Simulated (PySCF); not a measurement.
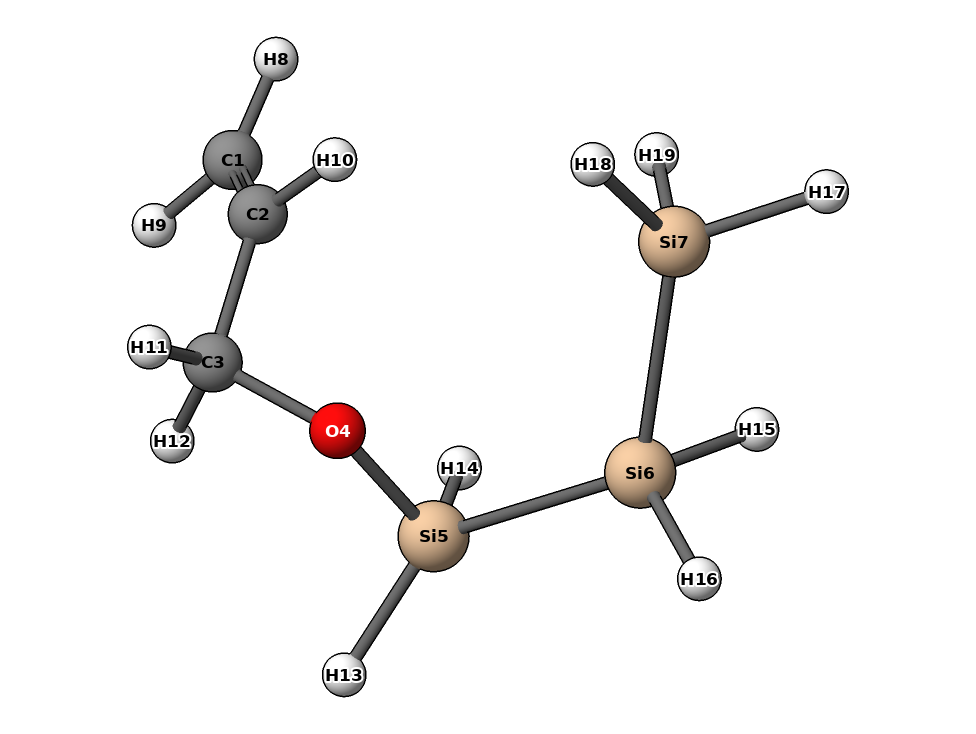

The questions are on isotropic NMR shieldings of the H atoms. Geometry: a frame of a GFN2-xTB molecular-dynamics simulation, not a minimum. Properties computed with GIAO PBE0/pcSseg-1 NMR shielding, non-relativistic, gas phase (PySCF 2.14.0).

List the isotropic NMR shieldings of the H atoms.

```tsv
atom	σ (ppm)
H8	25.71
H9	25.37
H10	25.22
H11	26.56
H12	26.67
H13	25.22
H14	26.09
H15	27.31
H16	27.67
H17	26.93
H18	27.08
H19	28.38
```

Time and hardware: the PBE0/pcSseg-1 NMR shielding run behind this (19 atoms in its input) took 79 s of wall time on one thread (processor not recorded).
